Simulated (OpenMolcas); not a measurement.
**CoP2H6Cl2 (CoCl2(PH3)2): a chain of runs**

Wanted: a series of 12 runs (ROHF/ANO-R0, CASSCF(13,8)/ANO-R1, CASPT2(13,8)/ANO-R1, SC-NEVPT2(13,8)/ANO-R1, MC-PDFT[tOreLYP](13,8)/ANO-R1, CASPT2[IPEA 0.15](13,8)/ANO-R1) of Cl2CoH6P2. 

The results are computed with OpenMolcas 26.06.

**1. The system as given**

CoP2H6Cl2: 11 atoms, total charge 0, spin state quartet. As SMILES, `[PH3]->[Co](<-[PH3])([Cl])[Cl]`. The shape comes from GFN2-xTB, which is rough for such elements, and wasn't checked as a minimum.

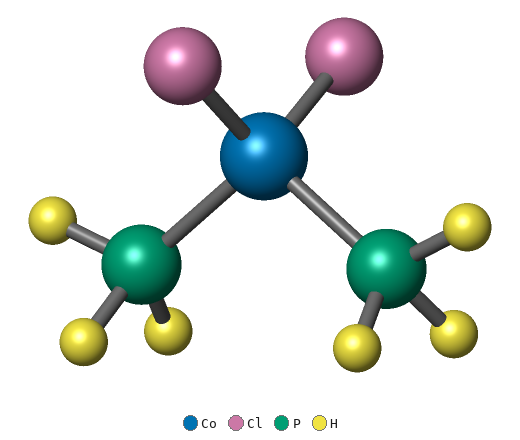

The structure, seen from a chosen angle (cobalt blue, chlorine pink, phosphorus teal, hydrogen yellow).

**2. The energy at ROHF/ANO-R0 (sfX2C) (run 1)**

Contents of step1.input:

```
&GATEWAY
COORD
11
angstrom
Co       0.822640       0.000230       0.591870
Cl       0.785430       0.032300       2.717820
Cl       2.802350      -0.020410      -0.194590
P       -0.296080       1.829960      -0.209590
H       -0.518910       2.037790      -1.557490
H        0.193400       3.098250       0.027070
H       -1.588500       2.127640       0.176490
P       -0.296000      -1.833440      -0.199630
H       -1.597190      -2.130340       0.157020
H        0.184500      -3.104270       0.043620
H       -0.491640      -2.037720      -1.552590
BASIS
ANO-R0
GROUP
NoSym
&SEWARD
&SCF
UHF
SPIN
4
PRORBITALS
0
&RASSCF
FILEORB
$Project.UnaOrb
SPIN
4
NACTEL
3 0 0
INACTIVE
47
RAS2
3
OUTORBITALS
Canonical
ORBLISTING
NoCore
```

Launch:

```bash
$ export MOLCAS_MEM=1860
$ pymolcas step1.input > step1.log
```

What it wrote, shortened:

```text
--- Start Module: gateway ---
[...]
--- Stop Module: gateway /rc=_RC_ALL_IS_WELL_ ---
[...]
      Basis functions           57
[...]
--- Start Module: scf ---
[...]
       Convergence after  76 Iterations
[...]
::    Total SCF energy                              -2999.5460573830
[...]
      Total spin, S                                     1.5006124531
[...]
--- Stop Module: scf /rc=_RC_ALL_IS_WELL_ ---
[...]
--- Start Module: rasscf ---
[...]
      Number of active orbitals                  3
[...]
      Spin quantum number                      1.5
[...]
      Active orbitals                            3
[...]
      Number of CSFs                             1
[...]
      Number of root(s) required                 1
[...]
      Convergence after  7 iterations
[...]
      printout of CI-coefficients larger than  0.05 for root  1
      energy=   -2999.545656
      conf/sym  111     Coeff  Weight
             1  uuu   1.00000 1.00000
      Natural orbitals and occupation numbers for root  1
      sym 1:   1.000000   1.000000   1.000000
      ************************************************************************************************************************
      *                                                    Final results                                                     *
[...]
::    RASSCF root number  1 Total energy:  -2999.54565556
[...]
      Total electronic charge=   97.000000
      Total            charge=   -0.000000
[...]
      Dipole Moment (debye):
      Origin of the operator (angstrom)=    0.7709    0.0016    0.5471
                   X= -8.7370E+00               Y= -4.0259E-02               Z= -6.0991E+00           Total=  1.0655E+01
      Quadrupole Moment (debye*angstrom):
[...]
--- Stop Module: rasscf /rc=_RC_ALL_IS_WELL_ ---
[...]
```

Wall time 15 s (1 thread of Arm Neoverse V2, shared host); peak memory 0.39 GiB.

**3. The excited states at CASSCF(13,8)/ANO-R1 (sfX2C, RICD fitting, 10 states averaged) (run 2)**

Contents of step2.inp:

```
>>> EXPORT MOLCAS_PRINT=2
&GATEWAY
COORD
11
angstrom
Co       0.822640       0.000230       0.591870
Cl       0.785430       0.032300       2.717820
Cl       2.802350      -0.020410      -0.194590
P       -0.296080       1.829960      -0.209590
H       -0.518910       2.037790      -1.557490
H        0.193400       3.098250       0.027070
H       -1.588500       2.127640       0.176490
P       -0.296000      -1.833440      -0.199630
H       -1.597190      -2.130340       0.157020
H        0.184500      -3.104270       0.043620
H       -0.491640      -2.037720      -1.552590
BASIS
ANO-R0
GROUP
NoSym
&SEWARD
&RASSCF
FILEORB
$CurrDir/step1.RasOrb
ALTER
4
1 34 44
1 35 45
1 36 46
1 39 47
SPIN
4
NACTEL
13 0 0
INACTIVE
42
RAS2
8
CIROOT
10 10 1
ORBLISTING
Nothing
>>> COPY $Project.RunFile RUNFIL1
>>> COPY $Project.RasOrb INPORB
&GATEWAY
COORD
11
angstrom
Co       0.822640       0.000230       0.591870
Cl       0.785430       0.032300       2.717820
Cl       2.802350      -0.020410      -0.194590
P       -0.296080       1.829960      -0.209590
H       -0.518910       2.037790      -1.557490
H        0.193400       3.098250       0.027070
H       -1.588500       2.127640       0.176490
P       -0.296000      -1.833440      -0.199630
H       -1.597190      -2.130340       0.157020
H        0.184500      -3.104270       0.043620
H       -0.491640      -2.037720      -1.552590
BASIS
ANO-R1
GROUP
NoSym
RICD
&SEWARD
>>> COPY $Project.RunFile RUNFIL2
&EXPBAS
&RASSCF
FILEORB
$Project.ExpOrb
SPIN
4
NACTEL
13 0 0
INACTIVE
42
RAS2
8
CIROOT
10 10 1
ORBLISTING
NoCore
ORBAPPEAR
Compact
```

Launch:

```bash
$ export MOLCAS_MEM=1860
$ pymolcas step2.inp > step2.log
```

What it wrote:

```text
--- Start Module: gateway ---

                                              &GATEWAY

                       available to each process: 1.9 GB of memory, 1 thread

++    Symmetry information:
      ---------------------

                    Character Table for C1

                             E
                    a        1  x, y, xy, Rz, z, xz, Ry, yz, Rx, I
--

++    Basis set information:
      ----------------------

      Basis set label: CO.ANO-R...4S2P1D.

      Electronic valence basis set:
      ------------------
      Associated Effective Charge  27.000000 au
      Associated Actual Charge     27.000000 au
      Nuclear Model: Finite nucleus - Gaussian distribution
        Gaussian exponent, Xi/bohr**(-2):  2.87167E+08

      Shell  nPrim  nBasis  Cartesian Spherical Contaminant
         s      20       4        X
         p      12       2        X
         d       9       1                 X

      Basis set label: CL.ANO-R...3S2P.

      Electronic valence basis set:
      ------------------
      Associated Effective Charge  17.000000 au
      Associated Actual Charge     17.000000 au
      Nuclear Model: Finite nucleus - Gaussian distribution
        Gaussian exponent, Xi/bohr**(-2):  3.84638E+08

      Shell  nPrim  nBasis  Cartesian Spherical Contaminant
         s      17       3        X
         p      11       2        X

      Basis set label: P.ANO-R...3S2P.

      Electronic valence basis set:
      ------------------
      Associated Effective Charge  15.000000 au
      Associated Actual Charge     15.000000 au
      Nuclear Model: Finite nucleus - Gaussian distribution
        Gaussian exponent, Xi/bohr**(-2):  4.11175E+08

      Shell  nPrim  nBasis  Cartesian Spherical Contaminant
         s      16       3        X
         p      11       2        X

      Basis set label: H.ANO-R...1S.

      Electronic valence basis set:
      ------------------
      Associated Effective Charge   1.000000 au
      Associated Actual Charge      1.000000 au
      Nuclear Model: Finite nucleus - Gaussian distribution
        Gaussian exponent, Xi/bohr**(-2):  2.12482E+09

      Shell  nPrim  nBasis  Cartesian Spherical Contaminant
         s       7       1        X

      Basis set label: P.ANO-R...3S2P.

      Electronic valence basis set:
      ------------------
      Associated Effective Charge  15.000000 au
      Associated Actual Charge     15.000000 au
      Nuclear Model: Finite nucleus - Gaussian distribution
        Gaussian exponent, Xi/bohr**(-2):  4.11175E+08

      Shell  nPrim  nBasis  Cartesian Spherical Contaminant
         s      16       3        X
         p      11       2        X

      Basis set label: H.ANO-R...1S.

      Electronic valence basis set:
      ------------------
      Associated Effective Charge   1.000000 au
      Associated Actual Charge      1.000000 au
      Nuclear Model: Finite nucleus - Gaussian distribution
        Gaussian exponent, Xi/bohr**(-2):  2.12482E+09

      Shell  nPrim  nBasis  Cartesian Spherical Contaminant
         s       7       1        X
--

++    Molecular structure info:
      -------------------------

                    ************************************************
                    **** Cartesian Coordinates / bohr, angstrom ****
                    ************************************************

     Center  Label                x              y              z                     x              y              z
        1      CO1              1.554564       0.000435       1.118472              0.822640       0.000230       0.591870
        2      CL2              1.484248       0.061038       5.135935              0.785430       0.032300       2.717820
        3      CL3              5.295674      -0.038569      -0.367722              2.802350      -0.020410      -0.194590
[... 7 lines of this table left out ...]
       11      H11             -0.929065      -3.850733      -2.933970             -0.491640      -2.037720      -1.552590

                    ***************************************
                    *    InterNuclear Distances / bohr    *
                    ***************************************

               1 CO1           2 CL2           3 CL3           4 P4            5 H5            6 H6
    1 CO1      0.000000
    2 CL2      4.018536        0.000000
    3 CL3      4.025692        6.695307        0.000000
    4 P4       4.326517        6.805894        6.819886        0.000000
[... 6 lines of this table left out ...]
   11 H11      6.117368        9.287056        7.737286        7.745766        7.701776       10.236455

               7 H7            8 P8            9 H9           10 H10          11 H11
    7 H7       0.000000
    8 P8       7.905783        0.000000
    9 H9       8.046517        2.610590        0.000000
   10 H10     10.442180        2.608274        3.843082        0.000000
   11 H11      8.771066        2.611999        3.851328        3.846222        0.000000

                    *******************************************
                    *    InterNuclear Distances / angstrom    *
                    *******************************************

               1 CO1           2 CL2           3 CL3           4 P4            5 H5            6 H6
    1 CO1      0.000000
    2 CL2      2.126517        0.000000
    3 CL3      2.130304        3.543004        0.000000
    4 P4       2.289494        3.601524        3.608928        0.000000
[... 6 lines of this table left out ...]
   11 H11      3.237172        4.914498        4.094395        4.098883        4.075604        5.416899

[... 74 lines left out ...]
      Nuclear repulsion energy =  740.02041737
[... 92 lines left out ...]
      Note: transformation to natural orbitals
[... 9 lines left out ...]
      printout of CI-coefficients larger than  0.05 for root  2
[... 7 lines left out ...]
      energy=   -2999.527329
[... 5 lines left out ...]
      conf/sym  11111111     Coeff  Weight
[... 12 lines left out ...]
      printout of CI-coefficients larger than  0.05 for root  6
[... 7 lines left out ...]
      energy=   -2999.505384
[... 8 lines left out ...]
      conf/sym  11111111     Coeff  Weight
[... 13 lines left out ...]
      printout of CI-coefficients larger than  0.05 for root 10
[... 10 lines left out ...]
      Natural orbitals and occupation numbers for root  2
[... 11 lines left out ...]
      Natural orbitals and occupation numbers for root  6
[... 11 lines left out ...]
      Natural orbitals and occupation numbers for root 10
[... 20 lines left out ...]
      Final state energy(ies):
[... 5 lines left out ...]
::    RASSCF root number  4 Total energy:  -2999.51959775
[... 3 lines left out ...]
::    RASSCF root number  8 Total energy:  -2999.45908948
[... 31 lines left out ...]
      Dipole Moment (debye):
[... 252 lines left out ...]
      Dipole Moment (debye):
[... 252 lines left out ...]
      Dipole Moment (debye):
[... 252 lines left out ...]
      Dipole Moment (debye):
[... 252 lines left out ...]
      Dipole Moment (debye):
[... 227 lines left out ...]
      Natural orbitals for root   2 are written to the RASORB.2 file
[... 3 lines left out ...]
      Natural orbitals for root   6 are written to the RASORB.6 file
[... 3 lines left out ...]
      Natural orbitals for root  10 are written to the RASORB.10 file
[... 3 lines left out ...]
      Spin density orbitals for root   4 are written to the SPDORB.4 file
[... 3 lines left out ...]
      Spin density orbitals for root   8 are written to the SPDORB.8 file
[... 298 lines left out ...]
      weights                                0.100 0.100 0.100 0.100 0.100 0.100 0.100 0.100 0.100 0.100
[... 49 lines left out ...]
      printout of CI-coefficients larger than  0.05 for root  1
[... 8 lines left out ...]
      energy=   -3000.451196
[... 9 lines left out ...]
      conf/sym  11111111     Coeff  Weight
[... 13 lines left out ...]
      printout of CI-coefficients larger than  0.05 for root  5
[... 9 lines left out ...]
      energy=   -3000.430582
[... 9 lines left out ...]
      conf/sym  11111111     Coeff  Weight
[... 15 lines left out ...]
      printout of CI-coefficients larger than  0.05 for root  9
[... 9 lines left out ...]
      energy=   -3000.359663
[... 13 lines left out ...]
      Natural orbitals and occupation numbers for root  3
[... 11 lines left out ...]
      Natural orbitals and occupation numbers for root  7
[... 12 lines left out ...]
      *                                                    Final results                                                     *
[... 19 lines left out ...]
::    RASSCF root number  1 Total energy:  -3000.46702312
[... 3 lines left out ...]
::    RASSCF root number  5 Total energy:  -3000.43902262
[... 3 lines left out ...]
::    RASSCF root number  9 Total energy:  -3000.36970754
[... 217 lines left out ...]
      Von Neumann Entropy (Root   2) =  1.65755
[... 267 lines left out ...]
      Von Neumann Entropy (Root   4) =  1.68709
[... 266 lines left out ...]
      Von Neumann Entropy (Root   6) =  1.70594
[... 267 lines left out ...]
      Von Neumann Entropy (Root   8) =  1.68893
[... 268 lines left out ...]
      Von Neumann Entropy (Root  10) =  1.61606
[... 17 lines left out ...]
      Total electronic charge=   97.000000

      Total            charge=   -0.000000
--

      Expectation values of various properties for root number: 10
      -----------------------------------------------------------

++    Molecular properties:
      ---------------------

      Charge (e):
                      =   -0.0000
      Dipole Moment (debye):
      Origin of the operator (angstrom)=    0.7709    0.0016    0.5471
                   X= -7.9978E+00               Y= -3.5316E-02               Z= -5.5816E+00           Total=  9.7530E+00
      Quadrupole Moment (debye*angstrom):
      Origin of the operator (angstrom)=    0.7709    0.0016    0.5471
                  XX= -7.5514E+01              XY=  1.4437E-01              XZ=  6.9261E+00              YY= -5.4311E+01
                  YZ= -2.6718E-01              ZZ= -8.0666E+01
      In traceless form (debye*angstrom)
                  XX= -8.0257E+00              XY=  2.1655E-01              XZ=  1.0389E+01              YY=  2.3779E+01
                  YZ= -4.0076E-01              ZZ= -1.5754E+01
--

      Mulliken spin population analysis for root number: 10
      ---------------------------------------------------

++    Molecular charges:
      ------------------

      Mulliken spin population per centre and basis function type
      ---------------------------------------------------

                CO1     CL2     CL3     P4      H5      H6      H7      P8      H9      H10     H11
      1s      -0.0000  0.0000  0.0000 -0.0000  0.0001  0.0006  0.0001 -0.0000  0.0001  0.0006  0.0001
      2s      -0.0000 -0.0000 -0.0000  0.0000  0.0005  0.0005  0.0005  0.0000  0.0005  0.0005  0.0005
      2px      0.0000 -0.0000 -0.0000  0.0000  0.0000 -0.0000  0.0001  0.0000  0.0001 -0.0000  0.0000
[... 28 lines of this table left out ...]
      Total    2.8893  0.0253  0.0250  0.0276  0.0007  0.0012  0.0007  0.0276  0.0007  0.0012  0.0007

      Total electronic spin=    3.000000
--

      LoProp population analysis for root number: 10
      -----------------------------------------------

++    LoProp analysis:
      ----------------

++    Static properties:
      ------------------

      LoProp Charges per center

                   CO1      CL2      CL3      P4       H5       H6       H7       P8       H9       H10
      Nuclear     27.0000  17.0000  17.0000  15.0000   1.0000   1.0000   1.0000  15.0000   1.0000   1.0000
      Electronic -25.7075 -17.7667 -17.7681 -15.1091  -0.9321  -0.9077  -0.9300 -15.1088  -0.9306  -0.9078

      Total        1.2925  -0.7667  -0.7681  -0.1091   0.0679   0.0923   0.0700  -0.1088   0.0694   0.0922

                   H11
      Nuclear      1.0000
      Electronic  -0.9316

      Total        0.0684
--

      Natural Bond Order analysis for root number: 10

++    Natural Bond Order analysis
      ---------------------------
      Based on LoProp computed density
      -------------------------------------------------------------------------------------
      Atom A       Atom B       Bond Order | Atom A       Atom B       Bond Order
        P4           H5             0.784  |   P8           H11            0.783
      -------------------------------------------------------------------------------------
      NBO located      3.135 electrons involved in    2 bonds.
      NBO located      0.943 non-bonded electrons on atom CO1
      NBO located      0.993 non-bonded electrons on atom CO1
      NBO located      0.990 non-bonded electrons on atom CO1
      NBO located      0.990 non-bonded electrons on atom CO1
      NBO located      0.990 non-bonded electrons on atom CO1
      NBO located      1.000 non-bonded electrons on atom CO1
      NBO located      1.000 non-bonded electrons on atom CO1
      NBO located      1.000 non-bonded electrons on atom CO1
      NBO located      1.000 non-bonded electrons on atom CO1
      NBO located      1.000 non-bonded electrons on atom CO1
      NBO located      1.012 non-bonded electrons on atom CL2
      NBO located      1.011 non-bonded electrons on atom CL2
      NBO located      0.999 non-bonded electrons on atom CL2
      NBO located      1.000 non-bonded electrons on atom CL2
      NBO located      1.000 non-bonded electrons on atom CL2
      NBO located      1.000 non-bonded electrons on atom CL2
      NBO located      1.000 non-bonded electrons on atom CL2
      NBO located      1.011 non-bonded electrons on atom CL3
      NBO located      0.999 non-bonded electrons on atom CL3
      NBO located      1.000 non-bonded electrons on atom CL3
      NBO located      1.000 non-bonded electrons on atom CL3
      NBO located      1.000 non-bonded electrons on atom CL3
      NBO located      1.000 non-bonded electrons on atom CL3
      NBO located      0.991 non-bonded electrons on atom P4
      NBO located      0.998 non-bonded electrons on atom P4
      NBO located      1.000 non-bonded electrons on atom P4
      NBO located      0.999 non-bonded electrons on atom P4
      NBO located      1.000 non-bonded electrons on atom P4
      NBO located      0.991 non-bonded electrons on atom P8
      NBO located      0.998 non-bonded electrons on atom P8
      NBO located      1.000 non-bonded electrons on atom P8
      NBO located      0.999 non-bonded electrons on atom P8
      NBO located      1.000 non-bonded electrons on atom P8
      The remaining   15.044 electrons are to be considered as diffuse
--

--

      Average orbitals are written to the RASORB file
      Natural orbitals for root   1 are written to the RASORB.1 file
      Natural orbitals for root   2 are written to the RASORB.2 file
      Natural orbitals for root   3 are written to the RASORB.3 file
      Natural orbitals for root   4 are written to the RASORB.4 file
      Natural orbitals for root   5 are written to the RASORB.5 file
      Natural orbitals for root   6 are written to the RASORB.6 file
      Natural orbitals for root   7 are written to the RASORB.7 file
      Natural orbitals for root   8 are written to the RASORB.8 file
      Natural orbitals for root   9 are written to the RASORB.9 file
      Natural orbitals for root  10 are written to the RASORB.10 file
      Spin density orbitals for root   1 are written to the SPDORB.1 file
      Spin density orbitals for root   2 are written to the SPDORB.2 file
      Spin density orbitals for root   3 are written to the SPDORB.3 file
      Spin density orbitals for root   4 are written to the SPDORB.4 file
      Spin density orbitals for root   5 are written to the SPDORB.5 file
      Spin density orbitals for root   6 are written to the SPDORB.6 file
      Spin density orbitals for root   7 are written to the SPDORB.7 file
      Spin density orbitals for root   8 are written to the SPDORB.8 file
      Spin density orbitals for root   9 are written to the SPDORB.9 file
      Spin density orbitals for root  10 are written to the SPDORB.10 file

--- Stop Module: rasscf /rc=_RC_ALL_IS_WELL_ ---
           step2.rasscf.molden.7 step2.rasscf.molden.8 step2.rasscf.molden.9 step2.rasscf.molden.10 step2.LoProp.molden step2.RasOrb step2.RasOrb.1 step2.RasOrb.2 step2.RasOrb.3
           step2.RasOrb.4 step2.RasOrb.5 step2.RasOrb.6 step2.RasOrb.7 step2.RasOrb.8 step2.RasOrb.9 step2.RasOrb.10 step2.rasscf.h5 step2.SpdOrb.1 step2.SpdOrb.2 step2.SpdOrb.3
           step2.SpdOrb.4 step2.SpdOrb.5 step2.SpdOrb.6 step2.SpdOrb.7 step2.SpdOrb.8 step2.SpdOrb.9 step2.SpdOrb.10 xmldump
--- Module rasscf spent 46 seconds ---

.##################.
.# Happy landing! #.
.##################.

    Timing: Wall=76.10 User=68.06 System=5.14
```

Run time: 77 s. Hardware: 1 thread of Arm Neoverse V2, shared host; peak memory 0.39 GiB.

The roots found:

| excited state | energy (eV) |
| --- | --- |
| 1 | 0.431 |
| 2 | 0.507 |
| 3 | 0.552 |
| 4 | 0.762 |
| 5 | 0.992 |
| 6 | 1.231 |
| 7 | 2.315 |
| 8 | 2.648 |
| 9 | 2.921 |

Runs 3 to 9 aren't shown in full; the table further down has their settings and results.

(Part 1 of 2 ends here.)
